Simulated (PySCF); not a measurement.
**Geometry relaxation of GeSiH$_{6}$O**

GeSiH$_{6}$O, SMILES [SiH3][O][GeH3], computed with PBE0-D3(BJ)/def2-SVP geometry optimisation, gas phase (PySCF 2.14.0).

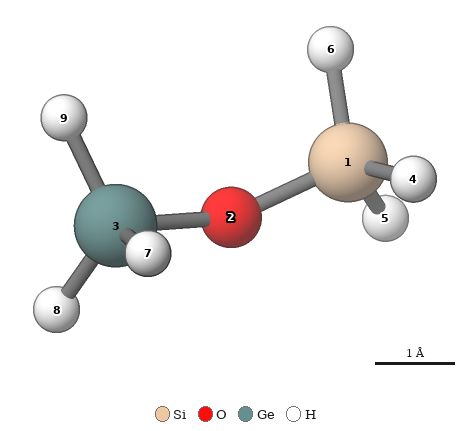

The structure as given in the input (ball-and-stick view, seen at a tilt; atoms are numbered from 1 in the order of the input). Sticks mark near contacts. Bond lengths as drawn: Ge–H 1.48 to 1.52 Å, Ge–O 1.74 Å, H–Si 1.44 to 1.47 Å and O–Si 1.65 Å.

## Key numbers

| quantity | value |
| --- | --- |
| outcome | converged |
| total energy | −2444.481765 hartree |
| dipole moment | 1.21 D |
| point group | C1 |
| hardware | 1 CPU thread, shared host |
| wall time | 42 s |
| peak memory | 0.39 GiB |

## Input
```
{"job": {"xc": "PBE0", "basis": "def2-SVP", "d3": "d3bj", "grid": 1, "shake": 0.01, "kind": "geom"}, "charge": 0, "multiplicity": 1}
Si     1.603040     0.140010     0.288230
O      0.084790     0.230710    -0.363650
Ge    -1.611240    -0.151190    -0.235870
H      1.996620    -1.235410     0.457260
H      2.391010     0.843650    -0.727320
H      1.573640     0.856800     1.575440
H     -1.702820    -1.644400    -0.143750
H     -2.161800     0.419520    -1.488010
H     -2.115430     0.523160     1.031170
```

The first line tells a small driver script what to run in PySCF; the rest is the geometry in Å.

Run as:
```bash
OMP_NUM_THREADS=1 python <driver script> task.json out
```

## What the program printed
```
step   0  E = -2444.47420673  max force = 0.026318
step   1  E = -2444.48073505  max force = 0.011378
step   2  E = -2444.48139664  max force = 0.002205
step   3  E = -2444.48146630  max force = 0.002201
step   4  E = -2444.48161037  max force = 0.003508
step   5  E = -2444.48170125  max force = 0.003943
step   6  E = -2444.48175222  max force = 0.001951
step   7  E = -2444.48176546  max force = 0.000225
optimisation converged
```

## Trajectory as extended XYZ (Å, eV, eV/Å), 8 frames, from step=0 to step=7
```
9
Properties=species:S:1:pos:R:3:forces:R:3 step=0 energy=-66517.53125
Si    1.6030    0.1400    0.2882   -1.3534   0.8960  -0.6003
O     0.0848    0.2307   -0.3636    0.7532   0.0405  -0.0330
Ge   -1.6112   -0.1512   -0.2359    0.3297   0.1309   0.5972
H     1.9966   -1.2354    0.4573    0.4821  -0.9992   0.2069
H     2.3910    0.8437   -0.7273    0.7237   0.1542  -0.0915
H     1.5736    0.8568    1.5754    0.3013   0.1280   0.4451
H    -1.7028   -1.6444   -0.1437   -0.2690  -0.7814   0.0251
H    -2.1618    0.4195   -1.4880   -0.6564   0.3115  -0.7947
H    -2.1154    0.5232    1.0312   -0.3112   0.1194   0.2452
9
Properties=species:S:1:pos:R:3:forces:R:3 step=1 energy=-66517.70890
Si    1.6664   -0.0715    0.3566    0.2667  -0.2719   0.1084
O     0.1745   -0.0360   -0.3327   -0.5851  -0.0258  -0.0585
Ge   -1.5611   -0.4501   -0.1817    0.1992   0.0406  -0.1794
H     2.1329   -1.4888    0.5634   -0.0792   0.1261   0.0062
H     2.6481    0.5972   -0.5470   -0.0631   0.0432  -0.0274
H     1.6979    0.6193    1.6848   -0.0686   0.0113  -0.0092
H    -1.7081   -1.9970   -0.0977    0.0662   0.2790  -0.0073
H    -2.2328    0.1095   -1.4686    0.1595  -0.1307   0.2927
H    -2.1372    0.2283    1.0867    0.1044  -0.0718  -0.1256
9
Properties=species:S:1:pos:R:3:forces:R:3 step=2 energy=-66517.72690
Si    1.6569   -0.0822    0.3535    0.1014  -0.0662   0.0719
O     0.1686   -0.0340   -0.3478   -0.0904   0.0458  -0.1134
Ge   -1.5482   -0.4449   -0.1852    0.0698   0.0044  -0.0031
H     2.1101   -1.4947    0.5684   -0.0224   0.0209   0.0033
H     2.6339    0.5979   -0.5461   -0.0188   0.0078  -0.0024
H     1.6570    0.6121    1.6801   -0.0129   0.0011   0.0043
H    -1.6759   -1.9757   -0.0956   -0.0075  -0.0151   0.0060
H    -2.2265    0.1034   -1.4483   -0.0074  -0.0054   0.0084
H    -2.0953    0.2290    1.0849   -0.0117   0.0067   0.0250
9
Properties=species:S:1:pos:R:3:forces:R:3 step=3 energy=-66517.72880
Si    1.6553   -0.0845    0.3519    0.0179  -0.0175   0.0587
O     0.1708   -0.0279   -0.3619    0.0112   0.0535  -0.1132
Ge   -1.5416   -0.4421   -0.1875    0.0057  -0.0178   0.0557
H     2.0970   -1.4982    0.5698   -0.0020  -0.0056   0.0018
H     2.6377    0.5968   -0.5401   -0.0049  -0.0005   0.0010
H     1.6414    0.6083    1.6795    0.0017  -0.0021   0.0017
H    -1.6651   -1.9730   -0.0931   -0.0086  -0.0190   0.0032
H    -2.2344    0.1008   -1.4430   -0.0124   0.0080  -0.0174
H    -2.0803    0.2307    1.0882   -0.0085   0.0010   0.0085
9
Properties=species:S:1:pos:R:3:forces:R:3 step=4 energy=-66517.73272
Si    1.6469   -0.0891    0.3470   -0.1368   0.0607   0.0119
O     0.1793   -0.0041   -0.4109    0.1804   0.0530  -0.0784
Ge   -1.5218   -0.4342   -0.1921   -0.1170  -0.0592   0.1229
H     2.0531   -1.5094    0.5711    0.0312  -0.0436  -0.0009
H     2.6545    0.5896   -0.5165    0.0234  -0.0141   0.0055
H     1.5960    0.5966    1.6777    0.0218  -0.0065  -0.0017
H    -1.6317   -1.9666   -0.0839   -0.0001  -0.0077  -0.0052
H    -2.2600    0.0931   -1.4267   -0.0051   0.0203  -0.0383
H    -2.0357    0.2351    1.0982    0.0024  -0.0030  -0.0158
9
Properties=species:S:1:pos:R:3:forces:R:3 step=5 energy=-66517.73519
Si    1.6347   -0.0915    0.3419   -0.1620   0.0770  -0.0246
O     0.1872    0.0198   -0.4578    0.2028   0.0325  -0.0242
Ge   -1.5052   -0.4280   -0.1939   -0.1448  -0.0590   0.1108
H     2.0111   -1.5195    0.5693    0.0353  -0.0439  -0.0022
H     2.6721    0.5788   -0.4912    0.0299  -0.0173   0.0068
H     1.5556    0.5866    1.6752    0.0214  -0.0059  -0.0015
H    -1.5992   -1.9615   -0.0756    0.0066   0.0020  -0.0086
H    -2.2803    0.0866   -1.4116    0.0009   0.0180  -0.0323
H    -1.9954    0.2396    1.1074    0.0098  -0.0034  -0.0243
9
Properties=species:S:1:pos:R:3:forces:R:3 step=6 energy=-66517.73658
Si    1.6256   -0.0914    0.3393   -0.0868   0.0374  -0.0260
O     0.1913    0.0331   -0.4819    0.1003   0.0080   0.0111
Ge   -1.4993   -0.4254   -0.1933   -0.0760  -0.0277   0.0443
H     1.9899   -1.5245    0.5669    0.0179  -0.0181  -0.0017
H     2.6840    0.5695   -0.4752    0.0159  -0.0100   0.0041
H     1.5365    0.5819    1.6742    0.0089  -0.0020  -0.0002
H    -1.5822   -1.9594   -0.0726    0.0066   0.0057  -0.0062
H    -2.2888    0.0845   -1.4052    0.0051   0.0073  -0.0111
H    -1.9763    0.2426    1.1117    0.0081  -0.0006  -0.0143
9
Properties=species:S:1:pos:R:3:forces:R:3 step=7 energy=-66517.73694
Si    1.6237   -0.0907    0.3398   -0.0116  -0.0008  -0.0054
O     0.1911    0.0335   -0.4809    0.0075  -0.0002   0.0065
Ge   -1.5024   -0.4258   -0.1926   -0.0058  -0.0023  -0.0004
H     1.9912   -1.5245    0.5666    0.0015   0.0005  -0.0001
H     2.6869    0.5658   -0.4728    0.0016  -0.0016   0.0007
H     1.5386    0.5822    1.6751   -0.0003   0.0002   0.0008
H    -1.5830   -1.9597   -0.0748    0.0017   0.0028  -0.0018
H    -2.2866    0.0868   -1.4075    0.0034   0.0003   0.0017
H    -1.9788    0.2433    1.1109    0.0019   0.0010  -0.0020
```

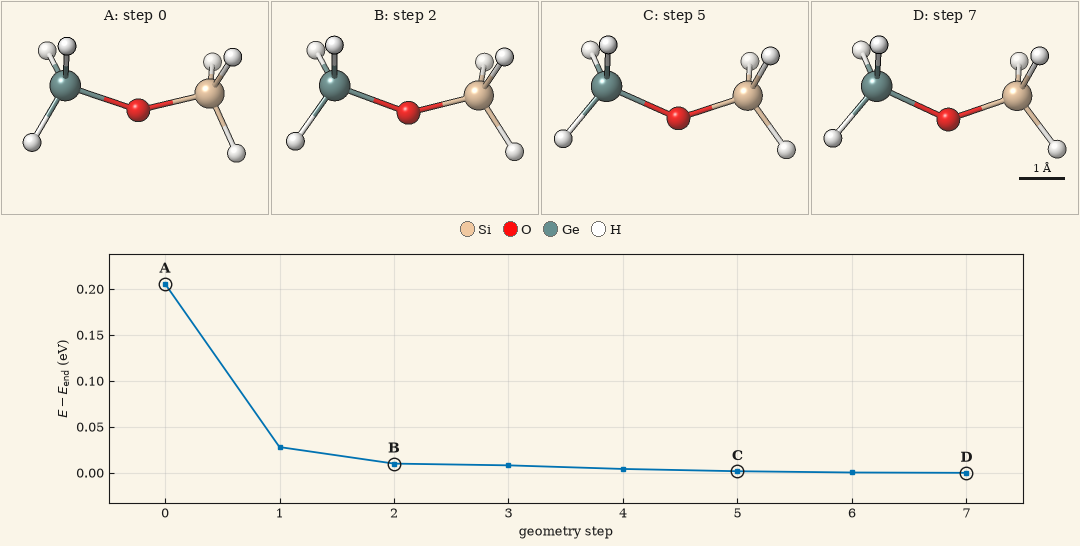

Frames of the relaxation (ball-and-stick view, seen at a tilt) above the curves, on which the letters mark them (steps are counted from 0).

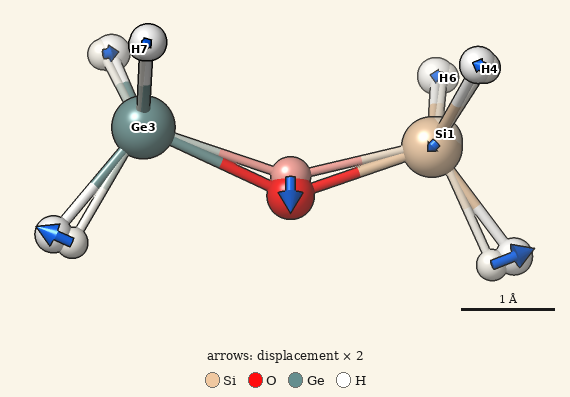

Start (faint) and end (solid) with the displacements as blue arrows, magnified 2 times (ball-and-stick view, seen at a tilt). The two geometries are laid on each other by the best rigid fit. After 7 geometry steps the energy has fallen by 0.206 eV. The largest force component goes from 1.4 to 0.012 eV/Å. The atom that moves furthest after the best rigid fit is H5 (0.26 Å). By element the largest moves are H 0.26 Å, O 0.21 Å, Si 0.07 Å, Ge 0.04 Å. Distances before and after: Si1–H4 1.441 → 1.497 Å, Ge3–H8 1.482 → 1.534 Å, Ge3–H7 1.499 → 1.541 Å, O2–Ge3 1.743 → 1.778 Å. Among the angles that change: Si1–O2–Ge3 148.4° → 136.4°, O2–Si1–H5 101.2° → 108.3°, H4–Si1–H5 113.1° → 109.2°. (Atoms are counted from 1 in the order of the input.)

Hardware: one thread of Arm Neoverse N1. The machine was shared with other jobs.
